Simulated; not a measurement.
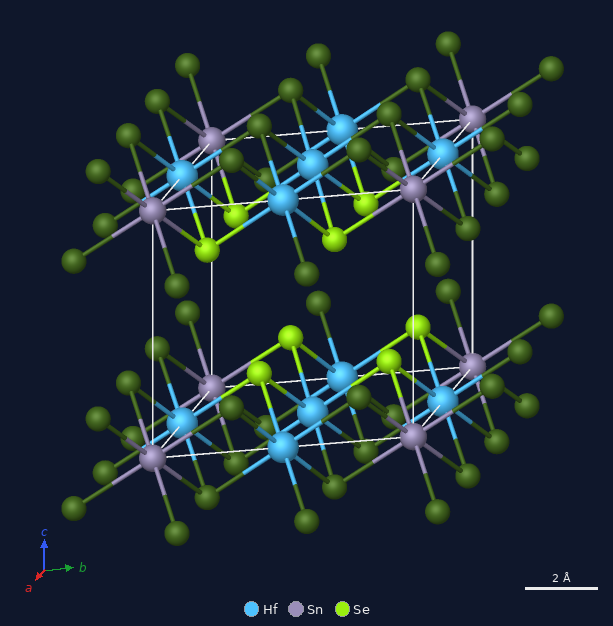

A ball-and-stick rendering, viewed slightly off an axis. The outline marks the conventional unit cell. Atoms of adjacent cells appear where they bond to atoms in the box, in fainter colours.

Hf$_{3}$SnSe$_{8}$, space group P-3m1 (No. 164), a = 7.620 Å, b = 7.620 Å, c = 7.148 Å, α = 90.00°, β = 90.00°, γ = 120.00°. The starting point was a structure type filled with these elements by a generator (whether the compound takes this form wasn't checked). Earlier steps of the study, as a rule a relaxation of our own, may have changed the cell and positions, so they can lie some per cent off the listed ones. It was the input of a calculation with the program.

This one geometry was computed with an electronic-structure code (DFT, plane waves, PAW) at three levels of theory: r2SCAN, PBEsol and PBE.

**Which level gives the highest pressure at this volume, and what does that say about its equilibrium volume?**

Highest: PBE (0.0 GPa), which points to the largest equilibrium volume. Lowest, with the smallest volume: PBEsol (-2.5 GPa). Levels within 0.5 GPa of each other can't be told apart.

**How does the band gap change with the level of theory?**

All levels give a metal.

**Collect the results in a table.**

| level | cutoff (eV) | k-mesh of the run's cell | gap (eV) | pressure (GPa) |
| --- | --- | --- | --- | --- |
| r2SCAN | 500 | 6×6×6 | metal | -1.3 |
| PBEsol | 420 | 6×6×6 | metal | -2.5 |
| PBE | 420 | 6×6×6 | metal | 0.0 |

Gaps are taken on the k-mesh, the band path or extra points of each run.

Wall-clock times with 12 atoms in the input: PBEsol single point, 2.1 min; PBE single point, 2.1 min; r2SCAN single point, 3.7 min. They ran on 4 threads of Arm Neoverse V1. Launch command: `dft run input.yaml --threads 4 --pin off --max-ram 8192MiB --backend cpu --events-out ev --progress --plain --runs-dir out`. Each time covers all that its run computed. The hosts were shared, so the times are rough. The program was a development build.
